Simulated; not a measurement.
```xyz
11
charge 0, multiplicity 1
C    -0.2237   -0.8587   -1.5152
C    -0.1993    0.4540   -1.6849
H    -1.0126   -1.3409   -0.9480
H     0.5408   -1.5025   -1.9374
H     0.5864    0.9409   -2.2530
H    -0.9675    1.0930   -1.2628
Si    0.3538    0.2970    2.3525
F    -1.1977    0.2636    1.9532
H     0.9764   -0.9897    1.9673
H     0.4257    0.4841    3.8226
H     1.0036    1.4316    1.6578
```

Geometry: a pair of rigid molecules at a changed separation.

Describe the molecule in this file.

It has 11 atoms: 2 carbon, 7 hydrogen, 1 fluorine and 1 silicon (C₂H₇FSi). As SMILES it reads `C=C.F[SiH3]`. Judged by distances it falls into 2 fragments: C2H4, FH3Si. It has no ring. Among its groups: alkene, Si–H bond. Coordination: 2 C trigonal planar; 1 Si tetrahedral.

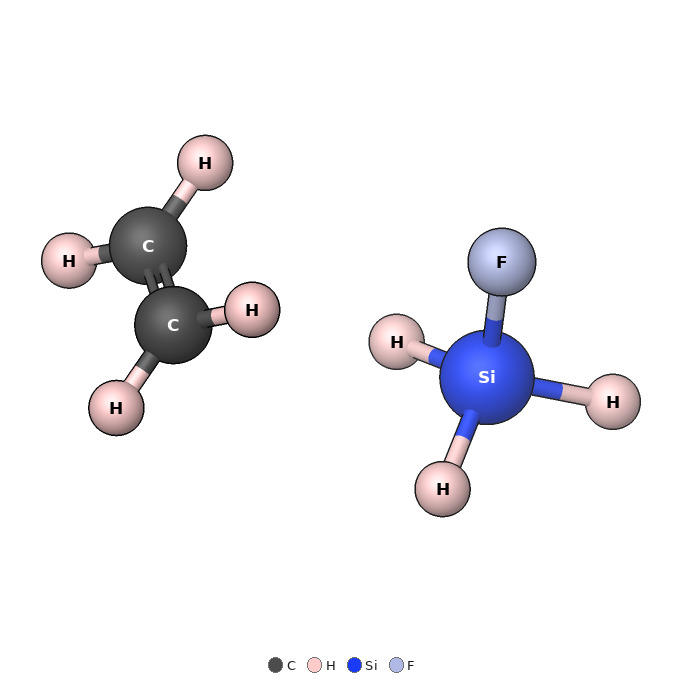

The picture comes from a calculation with the program.

The PBE0-D4/def2-TZVPPD run behind this (11 atoms in its input) took 1.7 s of wall time on 4 threads of Intel Xeon 6975P-C. The command was `dft run in.yaml --threads 4 --pin off --events-out ev --progress --plain --max-ram 9574MiB`. The host was shared, and the program was a development build.
